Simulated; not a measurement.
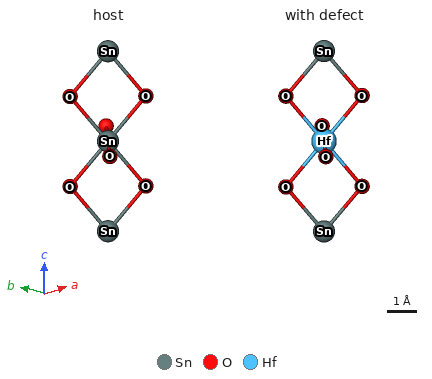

Left: perfect SnO2. Right: the same region with one point defect, after relaxing the atoms in a supercell of 72 sites. Style: ball-and-stick. Shown: the atoms within 3.3 Å of one point, from a free direction.

Theory: DFT, HSE06, PAW, plane waves. (plane-wave cutoff 420 eV; k-point mesh 1 × 1 × 1; mesh shifted by (0.25, 0.25, 0.25); no spin polarisation) Fermi-Dirac smearing of 0.01 eV. The axes drawn are those of the host's conventional cell.

Q: Which defect is it?

A: A tin atom is replaced by hafnium.

The charge state of the cell is 0.

Q: How does the lattice respond?

A: In the host the Sn atom has 6 O at 2.06 to 2.07 Å; the Hf atom ends with 6 O at 2.09 Å.

Timing: the HSE06 relaxation behind this (72 atoms in its input) needed 26 s of wall time on one NVIDIA GB200 GPU, with 8 threads of Arm Neoverse V2. The machine was shared, so the time is rough. The program was a development build.
